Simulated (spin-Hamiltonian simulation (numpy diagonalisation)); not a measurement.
# Zero-field µSR signal of a muon near ¹H

Without an applied field, a muon's spin precesses in the fields of nearby nuclear moments. The curve is computed for a muon at rest with two ¹H nuclei at 1.54 Å, 139° apart, and a third at 2.41 Å, averaged over a powder.

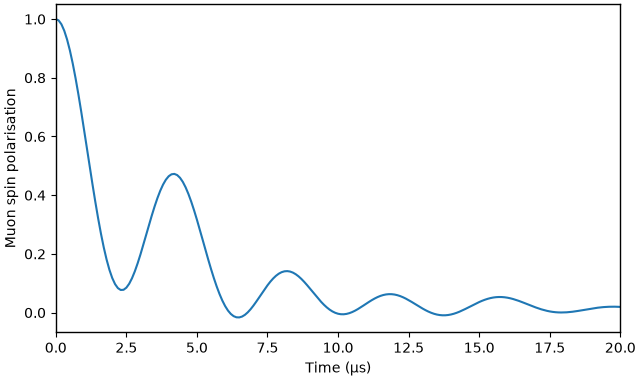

The polarisation first falls to 0.08 at 2.3 µs. The beat pattern contains several frequencies, the strongest near 0.25 MHz. They scale with the dipolar frequency (μ₀/4π) h γ_μ γ_n / r³, 0.104 MHz for the nearest ¹H nuclei, and so with 1/r³: with all distances 1 % longer the oscillation would be about 3 % slower. The whole curve is multiplied by a slow Gaussian damping (0.12 µs⁻¹) that stands for all other nuclei, so it tends to zero at long times.
